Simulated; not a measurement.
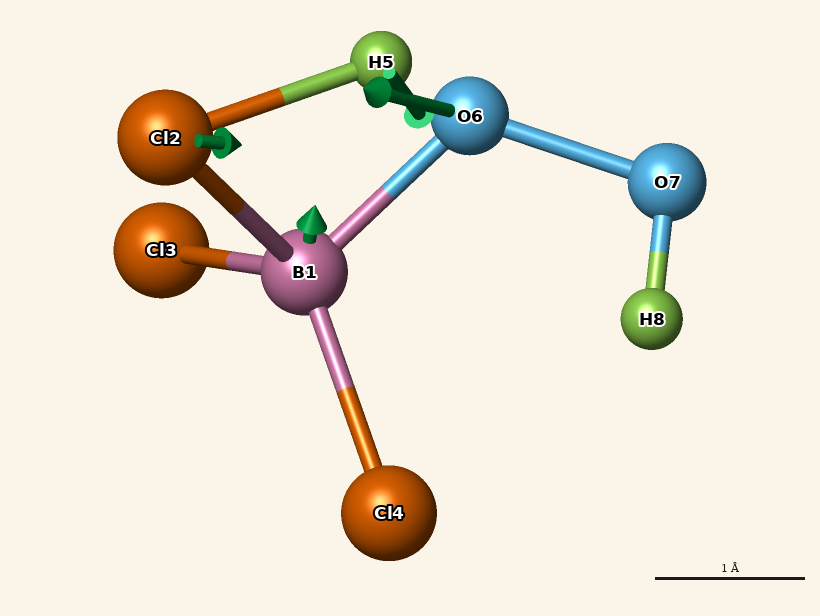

Arrows show the forces on the atoms, 0.7 Å of arrow for 1 eV/Å; forces under a tenth of the largest aren't drawn. Level of theory: PBE0-D4/def2-SVP.

> On which atom is the force largest, and how large is it?

On O6: 1.49 eV/Å.

List the force components in the frame of the picture (x right, y up, z towards the viewer), in eV/Å.

| atom | Fx | Fy | Fz |
| --- | --- | --- | --- |
| B1 | 0.06 | 0.34 | 0.24 |
| Cl2 | 0.42 | −0.04 | −0.35 |
| Cl3 | 0.00 | −0.01 | 0.02 |
| Cl4 | −0.01 | −0.01 | 0.01 |
| H5 | 0.37 | −0.50 | −1.11 |
| O6 | −0.84 | 0.22 | 1.21 |
| O7 | −0.01 | 0.01 | −0.03 |
| H8 | 0.02 | −0.01 | 0.00 |

Timing: the PBE0-D4/def2-SVP run behind this (8 atoms in its input) took 28 s on 8 threads of Arm Neoverse V1. The host was shared with other jobs. The program was a development build.
